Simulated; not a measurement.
This input was run:

```
crystal:
  lattice:
    - [3.659854794, 0.0, 0.0]
    - [0.0, 3.659854794, 0.0]
    - [0.0, 0.0, 7.0085069913]
  atoms:
    - { symbol: Hf, position: [0.0, 0.0, 0.7492169609] }
    - { symbol: Hf, position: [0.5, 0.5, 0.0485846968] }
    - { symbol: Cr, position: [0.5, 0.0, 0.4096402198] }
    - { symbol: Cr, position: [0.0, 0.5, 0.4096402198] }
    - { symbol: Cr, position: [0.0, 0.0, 0.1957064403] }
    - { symbol: Si, position: [0.5, 0.5, 0.6453126125] }
basis:
  ecutwfc: 420
kpoints:
  mp_grid: { grid: [10, 10, 6] }
  band_path:
    path:
      - [[0.0, 0.0, 0.0], [0.0, 0.5, 0.0], [0.5, 0.5, 0.0], [0.0, 0.0, 0.0], [0.0, 0.0, 0.5], [0.0, 0.5, 0.5], [0.5, 0.5, 0.5], [0.0, 0.0, 0.5]]
      - [[0.0, 0.5, 0.0], [0.0, 0.5, 0.5]]
      - [[0.5, 0.5, 0.0], [0.5, 0.5, 0.5]]
    npoints: 14
hamiltonian:
  xc: pbe
scf:
  occupations: { method: gaussian, width: 0.1 }
  n_extra_bands: 15
output:
  forces: true
  stress: true
  eigenvalues: true
  populations: true
  dos: { projected: true, de: 0.02, nscf_kmesh: { grid: [12, 12, 8] } }
  bader: true
  write_density: true
  write_potential: true
  elf: true
  volumetric_format: npy
```

Run as:
```bash
dft run input.yaml --threads 4 --pin off --max-ram 8192MiB --backend cpu --events-out ev --progress --plain --runs-dir out
```

Predict the main features of the band structure and density of states. The path is Γ–X–M–Γ–Z–R–A–Z|X–R|M–A.

A metal: 3 bands cross the Fermi level along this path. The last band that the electron count would fill rises to 0.84 eV above the Fermi level at Z, leaving holes there, and the next band dips to 0.32 eV below it between A and Z, holding electrons: an overlap of 1.16 eV. At R the nearest levels lie 0.74 eV below and 0.06 eV above the Fermi level. The density of states at the Fermi level is about 6.4 per eV and cell (mean within 0.25 eV), or 1.1 per atom.

The run has no spin polarisation, so a magnetic state may lie lower. The structure is an invented one, so it need not be a known or stable phase. Spin-orbit coupling is left out, which matters for Hf.

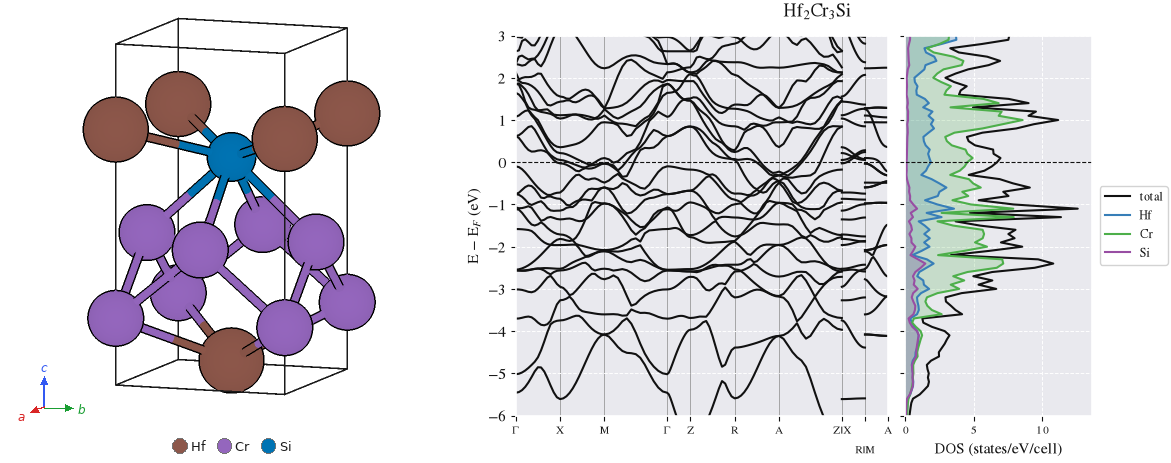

Band structure and density of states, beside the structure. Energies are counted from the Fermi level. The partial curves are projected on Löwdin-orthogonalised atomic shells.

Run time: the PBE single point behind this (6 atoms in its input) took 56 s (wall time) on 4 threads of Intel Xeon Platinum 8488C (Sapphire Rapids), with a peak memory of 0.98 GiB. The host was shared with other jobs. The program was a development build.
